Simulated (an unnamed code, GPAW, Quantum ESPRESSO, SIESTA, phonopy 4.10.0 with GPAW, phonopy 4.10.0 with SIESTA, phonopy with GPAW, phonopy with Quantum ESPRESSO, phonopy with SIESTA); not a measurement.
# SrTa3 (Pm-3m): frozen phonons in the unit cell, part 2 of 2

Is this structure of SrTa3 (Pm-3m) stable at the zone centre, and do the programs agree?

Quantum ESPRESSO 7.5; DFT PBEsol, scalar-relativistic, plane waves, PseudoDojo norm-conserving pseudopotentials (first level; the others are named where they enter).

So far, highest optical zone-centre mode (no LO-TO term) (cm⁻¹): step 5 (force constants by phonopy, Quantum ESPRESSO PBEsol (own …) 187.

The structure was built from a prototype and need not be the compound's stable phase.

### Step 7. Forces on displaced atoms, GPAW LDA (own cell)

Level of this step: DFT LDA, scalar-relativistic, plane waves, GPAW PAW setups (GPAW).

Input file forces.py:

```python
import os
import numpy as np
from ase.io import read, write
from gpaw import GPAW, PW, FermiDirac
from glob import glob
from ase.parallel import parprint, world

def calculator(label):
    return GPAW(mode=PW(600), xc='LDA', kpts={'size': (10, 10, 10), 'gamma': True}, occupations=FermiDirac(0.1),
                convergence={'forces': 1e-4, 'density': 1e-7}, maxiter=200, txt=label + '.txt')

forces = []
for name in sorted(glob('POSCAR-*')):
    atoms = read(name, format='vasp')
    atoms.calc = calculator(name.replace('POSCAR', 'disp'))
    forces.append(atoms.get_forces())
    parprint(name, 'energy', round(atoms.get_potential_energy(), 6), 'eV  largest force', round(float(abs(forces[-1]).max()), 5), 'eV/A', flush=True)
if world.rank == 0:
    np.save('forces.npy', np.array(forces))
```

Input file POSCAR:

```
Sr Ta
 1.0000000000000000
     4.3262850999999971    0.0000000000000000    0.0000000000000000
     0.0000000000000000    4.3262850999999971    0.0000000000000000
     0.0000000000000000    0.0000000000000000    4.3262850999999971
 Sr  Ta 
   1   3
Direct
  0.0000000000000000  0.0000000000000000  0.0000000000000000
  0.0000000000000000  0.5000000000000000  0.5000000000000000
  0.5000000000000000  0.0000000000000000  0.5000000000000000
  0.5000000000000000  0.5000000000000000  0.0000000000000000
```

Input file displace.py:

```python
import phonopy
from phonopy.interface.calculator import read_crystal_structure, write_supercells_with_displacements

cell, info = read_crystal_structure('POSCAR', interface_mode='vasp')
ph = phonopy.Phonopy(cell, supercell_matrix=[1, 1, 1], primitive_matrix='P')
ph.generate_displacements(distance=0.02)
write_supercells_with_displacements('vasp', ph.supercell, ph.supercells_with_displacements)
ph.save('phonopy_disp.yaml')
print(len(ph.supercells_with_displacements), 'displaced supercells of', len(ph.supercell), 'atoms')
```

Started as:

```
> python displace.py
> mpirun -n 4 gpaw python forces.py
```

The program printed:

```text
POSCAR-001 energy -30.105863 eV  largest force 0.16963 eV/A
POSCAR-002 energy -30.107355 eV  largest force 0.07406 eV/A
```

Numbers from this step:

```
net force left over, by displaced cell : 0, 0 eV/Å
```

The largest force components lie between 0.074 and 0.17 eV/Å.

### Step 8. Force constants by phonopy, GPAW LDA (own cell)

Input file phonons.py:

```python
import numpy as np
import phonopy

ph = phonopy.load('phonopy_disp.yaml', produce_fc=False, is_nac=False)
f = np.load('forces.npy')
ph.forces = f - f.mean(axis=1, keepdims=True)
ph.produce_force_constants()
ph.symmetrize_force_constants()
ph.run_qpoints([[0, 0, 0]])
print('THz', np.round(ph.qpoints.frequencies[0], 3))
ph.set_irreps([0, 0, 0], degeneracy_tolerance=0.05)
ph.show_irreps()
```

Started as:

```
> python phonons.py
```

The program printed:

```text
THz [-2.04  -2.04  -2.04  -0.     0.     0.     2.345  2.345  2.345  5.683
  5.683  5.683]

-------------------------------
  Irreducible representations
-------------------------------
q-point: [0. 0. 0.]
Point group: m-3m
Point group at q-point: m-3m

Original rotation matrices:

     1         2         3         4         5         6
 --------  --------  --------  --------  --------  --------
  1  0  0  -1  0  0   0 -1  0   0  1  0  -1  0  0   1  0  0
  0  1  0   0 -1  0   1  0  0  -1  0  0   0 -1  0   0  1  0
  0  0  1   0  0 -1   0  0  1   0  0 -1   0  0  1   0  0 -1

     7         8         9        10        11        12
 --------  --------  --------  --------  --------  --------
  0  1  0   0 -1  0   1  0  0  -1  0  0   0 -1  0   0  1  0
 -1  0  0   1  0  0   0 -1  0   0  1  0  -1  0  0   1  0  0
  0  0  1   0  0 -1   0  0 -1   0  0  1   0  0 -1   0  0  1

    13        14        15        16        17        18
 --------  --------  --------  --------  --------  --------
 -1  0  0   1  0  0   0  1  0   0 -1  0   0  0  1   0  0 -1
  0  1  0   0 -1  0   1  0  0  -1  0  0   1  0  0  -1  0  0
  0  0 -1   0  0  1   0  0 -1   0  0  1   0  1  0   0 -1  0

    19        20        21        22        23        24
 --------  --------  --------  --------  --------  --------
  0  0  1   0  0 -1   0  0  1   0  0 -1   0  0  1   0  0 -1
  0 -1  0   0  1  0  -1  0  0   1  0  0   0  1  0   0 -1  0
  1  0  0  -1  0  0   0 -1  0   0  1  0  -1  0  0   1  0  0

    25        26        27        28        29        30
 --------  --------  --------  --------  --------  --------
  0  0 -1   0  0  1   0  0 -1   0  0  1   0  0 -1   0  0  1
  1  0  0  -1  0  0   0 -1  0   0  1  0  -1  0  0   1  0  0
  0 -1  0   0  1  0  -1  0  0   1  0  0   0  1  0   0 -1  0

    31        32        33        34        35        36
 --------  --------  --------  --------  --------  --------
  0  0 -1   0  0  1   0  1  0   0 -1  0   1  0  0  -1  0  0
[...]
37        38        39        40        41        42
 --------  --------  --------  --------  --------  --------
[...]
43        44        45        46        47        48
 --------  --------  --------  --------  --------  --------
[...]
Transformation matrix:

 1.000  0.000  0.000
 0.000  1.000  0.000
 0.000  0.000  1.000

Rotation matrices after transformation matrix:

     E         i        C4        S4       C4^2       sgh
 --------  --------  --------  --------  --------  --------
[...]
C4        S4       C4^2       sgh       C2        sgd
 --------  --------  --------  --------  --------  --------
[...]
C4^2       sgh       C2        sgd       C3        S6
 --------  --------  --------  --------  --------  --------
[...]
C2        sgd       C3        S6        C4        S4
 --------  --------  --------  --------  --------  --------
[...]
C3        S6        C2        sgd       C3        S6
 --------  --------  --------  --------  --------  --------
[...]
C4        S4        C3        S6        C4        S4
 --------  --------  --------  --------  --------  --------
[...]
0  1  0   0 -1  0   0  0  1   0  0 -1   0  0  1   0  0 -1
  1  0  0  -1  0  0   1  0  0  -1  0  0   0 -1  0   0  1  0

    C3        S6        C2        sgd       C3        S6
 --------  --------  --------  --------  --------  --------
  0 -1  0   0  1  0  -1  0  0   1  0  0   0 -1  0   0  1  0
  0  0  1   0  0 -1   0  0  1   0  0 -1   0  0 -1   0  0  1
 -1  0  0   1  0  0   0  1  0   0 -1  0   1  0  0  -1  0  0

    C2        sgd       C3        S6        C4        S4
 --------  --------  --------  --------  --------  --------
 -1  0  0   1  0  0   0  1  0   0 -1  0   1  0  0  -1  0  0
  0  0 -1   0  0  1   0  0 -1   0  0  1   0  0 -1   0  0  1
  0 -1  0   0  1  0  -1  0  0   1  0  0   0  1  0   0 -1  0

Character table:

  1 (  -2.040): T1u
    ( 3,   0.0) ( 3, 180.0) ( 1,   0.0) ( 1, 180.0) ( 1, 180.0) ( 1,   0.0)
    ( 1,   0.0) ( 1, 180.0) ( 1, 180.0) ( 1,   0.0) ( 1, 180.0) ( 1,   0.0)
    ( 1, 180.0) ( 1,   0.0) ( 1, 180.0) ( 1,   0.0) ( 0,   0.0) ( 0,   0.0)
    ( 1, 180.0) ( 1,   0.0) ( 0,   0.0) ( 0,   0.0) ( 1,   0.0) ( 1, 180.0)
    ( 0,   0.0) ( 0,   0.0) ( 1, 180.0) ( 1,   0.0) ( 0,   0.0) ( 0,   0.0)
    ( 1,   0.0) ( 1, 180.0) ( 0,   0.0) ( 0,   0.0) ( 1,   0.0) ( 1, 180.0)
    ( 0,   0.0) ( 0,   0.0) ( 1, 180.0) ( 1,   0.0) ( 0,   0.0) ( 0,   0.0)
    ( 1, 180.0) ( 1,   0.0) ( 0,   0.0) ( 0,   0.0) ( 1,   0.0) ( 1, 180.0)

  4 (  -0.000): T1u
    ( 3,   0.0) ( 3, 180.0) ( 1,   0.0) ( 1, 180.0) ( 1, 180.0) ( 1,   0.0)
    ( 1,   0.0) ( 1, 180.0) ( 1, 180.0) ( 1,   0.0) ( 1, 180.0) ( 1,   0.0)
    ( 1, 180.0) ( 1,   0.0) ( 1, 180.0) ( 1,   0.0) ( 0,   0.0) ( 0,   0.0)
    ( 1, 180.0) ( 1,   0.0) ( 0,   0.0) ( 0,   0.0) ( 1,   0.0) ( 1, 180.0)
    ( 0,   0.0) ( 0,   0.0) ( 1, 180.0) ( 1,   0.0) ( 0,   0.0) ( 0,   0.0)
    ( 1,   0.0) ( 1, 180.0) ( 0,   0.0) ( 0,   0.0) ( 1,   0.0) ( 1, 180.0)
    ( 0,   0.0) ( 0,   0.0) ( 1, 180.0) ( 1,   0.0) ( 0,   0.0) ( 0,   0.0)
    ( 1, 180.0) ( 1,   0.0) ( 0,   0.0) ( 0,   0.0) ( 1,   0.0) ( 1, 180.0)

  7 (   2.345): T2u
[...]
10 (   5.683): T1u
    ( 3,   0.0) ( 3, 180.0) ( 1,   0.0) ( 1, 180.0) ( 1, 180.0) ( 1,   0.0)
    ( 1,   0.0) ( 1, 180.0) ( 1, 180.0) ( 1,   0.0) ( 1, 180.0) ( 1,   0.0)
    ( 1, 180.0) ( 1,   0.0) ( 1, 180.0) ( 1,   0.0) ( 0,   0.0) ( 0,   0.0)
    ( 1, 180.0) ( 1,   0.0) ( 0,   0.0) ( 0,   0.0) ( 1,   0.0) ( 1, 180.0)
    ( 0,   0.0) ( 0,   0.0) ( 1, 180.0) ( 1,   0.0) ( 0,   0.0) ( 0,   0.0)
    ( 1,   0.0) ( 1, 180.0) ( 0,   0.0) ( 0,   0.0) ( 1,   0.0) ( 1, 180.0)
    ( 0,   0.0) ( 0,   0.0) ( 1, 180.0) ( 1,   0.0) ( 0,   0.0) ( 0,   0.0)
    ( 1, 180.0) ( 1,   0.0) ( 0,   0.0) ( 0,   0.0) ( 1,   0.0) ( 1, 180.0)
```

Numbers from this step:

```
highest optical zone-centre mode (no LO-TO term) : 189.6 cm⁻¹
lowest optical zone-centre mode                  : -68.04 cm⁻¹
```

No LO-TO term; unit eigenvectors of the mass-weighted matrix. The modes at Γ (shares of kinetic energy by element, %) (negative means imaginary):

| mode | frequency (cm⁻¹) | symmetry | Sr % | Ta % |
| --- | --- | --- | --- | --- |
| 1 | -68.0 | T1u | 11 | 89 |
| 2 | -68.0 | T1u | 11 | 89 |
| 3 | -68.0 | T1u | 11 | 89 |
| 4 | 0.0 | T1u | 14 | 86 |
| 5 | 0.0 | T1u | 14 | 86 |
| 6 | 0.0 | T1u | 14 | 86 |
| 7 | 78.2 | T2u | 0 | 100 |
| 8 | 78.2 | T2u | 0 | 100 |
| 9 | 78.2 | T2u | 0 | 100 |
| 10 | 189.6 | T1u | 75 | 25 |
| 11 | 189.6 | T1u | 75 | 25 |
| 12 | 189.6 | T1u | 75 | 25 |

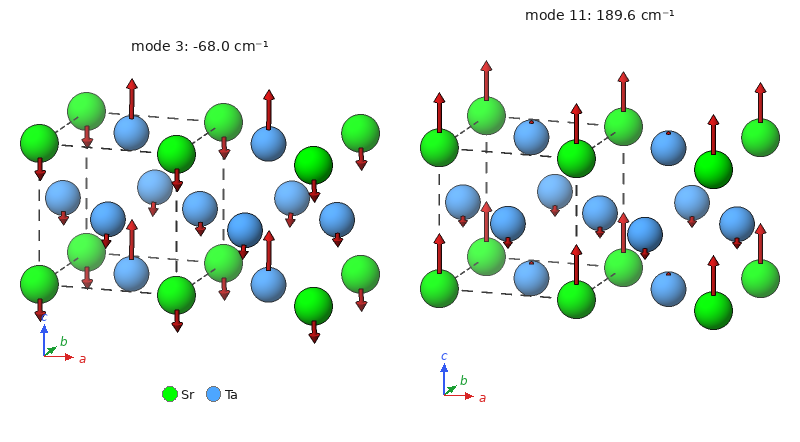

Displacement patterns of modes 3 and 11 at Γ; arrows are exaggerated. 2×1×1 cells are drawn. Some periodic images of atoms are drawn too.

The highest optical mode goes from 187.1 cm⁻¹ in the first level to 189.6 cm⁻¹, in a cell 2.7 % smaller, which alone would push it that way.

### Step 9. Side by side: Quantum ESPRESSO PBEsol PseudoDojo 56 (own cell) and GPAW LDA 600 (own cell)

Both runs label their modes, so like is set beside like.

Numbers from this step:

```
root-mean-square difference : 3.91 cm⁻¹
largest difference          : 6.06 cm⁻¹
```

Optical modes, paired by symmetry label. Frequencies side by side, by row:

| q (reciprocal lattice) | mode | Quantum ESPRESSO PBEsol PseudoDojo 56 (own cell) (cm⁻¹) | GPAW LDA 600 (own cell) (cm⁻¹) |
| --- | --- | --- | --- |
| 0 0 0 | 1 | -61.98 | -68.04 |
| 0 0 0 | 2 | -61.98 | -68.04 |
| 0 0 0 | 3 | -61.98 | -68.04 |
| 0 0 0 | 7 | 80 | 78.21 |
| 0 0 0 | 8 | 80 | 78.21 |
| 0 0 0 | 9 | 80 | 78.21 |
| 0 0 0 | 10 | 187.1 | 189.6 |
| 0 0 0 | 11 | 187.1 | 189.6 |
| 0 0 0 | 12 | 187.1 | 189.6 |

The largest difference on the solved modes is 6.1 cm⁻¹, 3.2 % of the first level's highest frequency, on a mode that goes from 62i to 68i cm⁻¹.

### Step 10. Forces on displaced atoms, SIESTA PBEsol TZP

Strictly confined atomic orbitals (TZP) keep the basis small; forces then carry an error of the basis and a ripple from the real-space grid.

This step: DFT PBEsol, numerical atomic orbitals (TZP), PseudoDojo norm-conserving pseudopotentials converted to PSML (SIESTA 5.4.2).

Input file forces.py:

```python
import os
import numpy as np
from ase.io import read, write
from ase.units import Rydberg
from ase.calculators.siesta import Siesta
from ase.calculators.siesta.parameters import Species
from glob import glob

def calculator(label):
    return Siesta(label='siesta', directory=label, command='mpirun -n 4 siesta < PREFIX.fdf > PREFIX.out', xc='PBEsol', basis_set='TZP',
                  energy_shift=0.005 * Rydberg, mesh_cutoff=800 * Rydberg, spin='non-polarized', pseudo_path=os.path.abspath('pseudo'), symlink_pseudos=True,
                  species=[Species(symbol=e, basis_set='TZP', pseudopotential=e + '.psml') for e in ['Sr', 'Ta']],
                  fdf_arguments={'kgrid.MonkhorstPack': ['10 0 0 0.0', '0 10 0 0.0', '0 0 10 0.0'], 'SCF.DM.Tolerance': 1e-6, 'MaxSCFIterations': 200, 'SCF.MustConverge': True,
                                 'ElectronicTemperature': '0.1 eV', 'SCF.Mixer.Weight': 0.2, 'SCF.Mixer.History': 8, 'Diag.ParallelOverK': True,
                                 'Grid.CellSampling': ['0.5 0.5 0.0', '0.5 0.0 0.5', '0.0 0.5 0.5']})

forces = []
for name in sorted(glob('POSCAR-*')):
    atoms = read(name, format='vasp')
    atoms.calc = calculator(name.replace('POSCAR', 'disp'))
    forces.append(atoms.get_forces())
    print(name, 'energy', round(atoms.get_potential_energy(), 6), 'eV  largest force', round(float(abs(forces[-1]).max()), 5), 'eV/A', flush=True)
np.save('forces.npy', np.array(forces))
```

Input file POSCAR:

```
Sr Ta
 1.0000000000000000
     4.3659705999999980    0.0000000000000000    0.0000000000000000
     0.0000000000000000    4.3659705999999980    0.0000000000000000
     0.0000000000000000    0.0000000000000000    4.3659705999999980
 Sr  Ta 
   1   3
Direct
  0.0000000000000000  0.0000000000000000  0.0000000000000000
  0.0000000000000000  0.5000000000000000  0.5000000000000000
  0.5000000000000000  0.0000000000000000  0.5000000000000000
  0.5000000000000000  0.5000000000000000  0.0000000000000000
```

displace.py is that of step 7.

Started as:

```
> python displace.py
> python forces.py
```

The program printed:

```text
POSCAR-001 energy -6235.124877 eV  largest force 0.28577 eV/A
POSCAR-002 energy -6235.127228 eV  largest force 0.10764 eV/A
```

Worked out from the results:

| Quantity | Value |
| --- | --- |
| net force left over, by displaced cell | 7.00e-5, 5.00e-5 eV/Å |

The largest force components lie between 0.11 and 0.29 eV/Å.

### Step 11. From forces to phonons, SIESTA PBEsol TZP

phonons.py is that of step 8.

Started as:

```
> python phonons.py
```

The program printed:

```text
THz [-1.764 -1.764 -1.764 -0.     0.     0.     3.264  3.264  3.264  7.113
  7.113  7.113]

-------------------------------
  Irreducible representations
-------------------------------
q-point: [0. 0. 0.]
Point group: m-3m
Point group at q-point: m-3m

Original rotation matrices:

     1         2         3         4         5         6
 --------  --------  --------  --------  --------  --------
  1  0  0  -1  0  0   0 -1  0   0  1  0  -1  0  0   1  0  0
  0  1  0   0 -1  0   1  0  0  -1  0  0   0 -1  0   0  1  0
  0  0  1   0  0 -1   0  0  1   0  0 -1   0  0  1   0  0 -1

     7         8         9        10        11        12
 --------  --------  --------  --------  --------  --------
[...]
13        14        15        16        17        18
 --------  --------  --------  --------  --------  --------
[...]
37        38        39        40        41        42
[...]
43        44        45        46        47        48
[...]
Transformation matrix:

 1.000  0.000  0.000
 0.000  1.000  0.000
 0.000  0.000  1.000
[...]
C4^2       sgh       C2        sgd       C3        S6
[...]
C2        sgd       C3        S6        C4        S4
[...]
C3        S6        C2        sgd       C3        S6
[...]
C4        S4        C3        S6        C4        S4
[...]
C3        S6        C2        sgd       C3        S6
 --------  --------  --------  --------  --------  --------
[...]
C2        sgd       C3        S6        C4        S4
 --------  --------  --------  --------  --------  --------
[...]
0  0 -1   0  0  1   0  0 -1   0  0  1   0  0 -1   0  0  1
  0 -1  0   0  1  0  -1  0  0   1  0  0   0  1  0   0 -1  0

Character table:

  1 (  -1.764): T1u
    ( 3,   0.0) ( 3, 180.0) ( 1,   0.0) ( 1, 180.0) ( 1, 180.0) ( 1,   0.0)
    ( 1,   0.0) ( 1, 180.0) ( 1, 180.0) ( 1,   0.0) ( 1, 180.0) ( 1,   0.0)
    ( 1, 180.0) ( 1,   0.0) ( 1, 180.0) ( 1,   0.0) ( 0,   0.0) ( 0,   0.0)
[...]
4 (  -0.000): T1u
[...]
7 (   3.264): T2u
[...]
10 (   7.113): T1u
[...]
( 0,   0.0) ( 0,   0.0) ( 1, 180.0) ( 1,   0.0) ( 0,   0.0) ( 0,   0.0)
    ( 1, 180.0) ( 1,   0.0) ( 0,   0.0) ( 0,   0.0) ( 1,   0.0) ( 1, 180.0)
```

Worked out from the results:

| Quantity | Value |
| --- | --- |
| highest optical zone-centre mode (no LO-TO term) | 237.3 cm⁻¹ |
| lowest optical zone-centre mode | -58.85 cm⁻¹ |

No LO-TO term; unit eigenvectors of the mass-weighted matrix. The modes at Γ (shares of kinetic energy by element, %) (negative means imaginary):

| mode | frequency (cm⁻¹) | symmetry | Sr % | Ta % |
| --- | --- | --- | --- | --- |
| 1 | -58.9 | T1u | 7 | 93 |
| 2 | -58.9 | T1u | 7 | 93 |
| 3 | -58.9 | T1u | 7 | 93 |
| 4 | 0.0 | T1u | 14 | 86 |
| 5 | 0.0 | T1u | 14 | 86 |
| 6 | 0.0 | T1u | 14 | 86 |
| 7 | 108.9 | T2u | 0 | 100 |
| 8 | 108.9 | T2u | 0 | 100 |
| 9 | 108.9 | T2u | 0 | 100 |
| 10 | 237.3 | T1u | 79 | 21 |
| 11 | 237.3 | T1u | 79 | 21 |
| 12 | 237.3 | T1u | 79 | 21 |

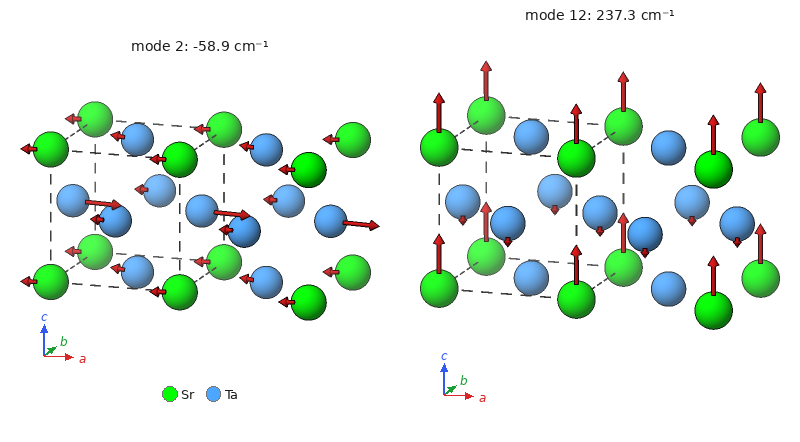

Displacement patterns of modes 2 and 12 at Γ; arrows are exaggerated. 2×1×1 cells are drawn. Some periodic images of atoms are drawn too.

The highest optical mode goes from 187 cm⁻¹ in the first level to 237 cm⁻¹ in the same cell.

### Step 12. Side by side: Quantum ESPRESSO PBEsol PseudoDojo 56 (own cell) and SIESTA PBEsol TZP

Worked out from the results:

| Quantity | Value |
| --- | --- |
| root-mean-square difference | 33.45 cm⁻¹ |
| largest difference | 50.13 cm⁻¹ |

Optical modes, paired by symmetry label. Frequencies side by side, by row:

| q (reciprocal lattice) | mode | Quantum ESPRESSO PBEsol PseudoDojo 56 (own cell) (cm⁻¹) | SIESTA PBEsol TZP (cm⁻¹) |
| --- | --- | --- | --- |
| 0 0 0 | 1 | -61.98 | -58.85 |
| 0 0 0 | 2 | -61.98 | -58.85 |
| 0 0 0 | 3 | -61.98 | -58.85 |
| 0 0 0 | 7 | 80 | 108.9 |
| 0 0 0 | 8 | 80 | 108.9 |
| 0 0 0 | 9 | 80 | 108.9 |
| 0 0 0 | 10 | 187.1 | 237.3 |
| 0 0 0 | 11 | 187.1 | 237.3 |
| 0 0 0 | 12 | 187.1 | 237.3 |

The largest difference on the solved modes is 50.1 cm⁻¹, 27 % of the first level's highest frequency, on a mode that goes from 187 to 237 cm⁻¹.

### Step 13. All levels side by side

Results are set side by side.

Optical modes at the zone centre, no LO-TO term. Levels:

| level | volume (Å³/atom) | highest (cm⁻¹) | median (cm⁻¹) | lowest optical (cm⁻¹) | imaginary modes |
| --- | --- | --- | --- | --- | --- |
| Quantum ESPRESSO PBEsol PseudoDojo 56 (own cell) | 20.81 | 187.1 | 80 | -62 | 3 |
| GPAW LDA 600 (own cell) | 20.24 | 189.6 | 78.2 | -68 | 3 |
| SIESTA PBEsol TZP | 20.81 | 237.3 | 108.9 | -58.9 | 3 |

The highest mode spans 187.1 to 237.3 cm⁻¹ over the rows.

### Step 14. What came out

```
space group after relaxation                                                      : Pm-3m
highest and lowest optical mode, Quantum ESPRESSO PBEsol PseudoDojo 56 (own cell) : 187 and -62 cm⁻¹
highest and lowest optical mode, GPAW LDA 600 (own cell)                          : 190 and -68 cm⁻¹
highest and lowest optical mode, SIESTA PBEsol TZP                                : 237 and -59 cm⁻¹
highest optical zone-centre mode (no LO-TO term) (first level)                    : 187.1 cm⁻¹
```

In words: With Quantum ESPRESSO PBEsol the optical modes of SrTa3 at the zone centre run from 62i to 187 cm⁻¹, so the structure is a saddle point at this level. In the first level's cell, SIESTA PBEsol TZP misses Quantum ESPRESSO PBEsol PseudoDojo 56 by 18 % of its highest frequency (root mean square). Each in its own relaxed cell, GPAW LDA 600 misses Quantum ESPRESSO PBEsol PseudoDojo 56 by 2.1 % of its highest frequency (root mean square). GPAW LDA 600 (own cell) and SIESTA PBEsol TZP stand 18 % apart by the same measure. Imaginary modes count as negative numbers here; near zero a small change of the force constants moves a frequency far, so these shares overstate differences in soft modes and another measure could rank the levels otherwise. Every level has imaginary modes at the zone centre, so this structure is a saddle point. These are harmonic frequencies at zero temperature: anharmonic shifts and linewidths and thermal expansion are left out. Spin-orbit coupling is left out, which can matter for the heavy elements here. In a metal the frequencies hang on the k mesh and the smearing, most of all near Kohn anomalies. The runs are without spin polarisation, although the cell has an odd electron count or an open d or f shell, so a magnetic state was not tested. The unnamed code's run uses PAW files made for PBE under another functional. The structure is a hypothetical one, built on a prototype. The electrons are smeared by 0.1 eV in the forces, which acts like an electron temperature; in a metal or semimetal, modes can move by several per cent with it and with the k mesh.

[Host names and launcher messages were left out of these logs when they were recorded.]

[Logs are printed without paths, hosts, clocks, repeated set-up lines and the standing remarks that a program may print on its own settings, such as how far it seeks lower states.]

[Hosts, paths, dates, database ids (printed as entryN), source tags and the programs' standing remarks are cut or masked in the printed files.]
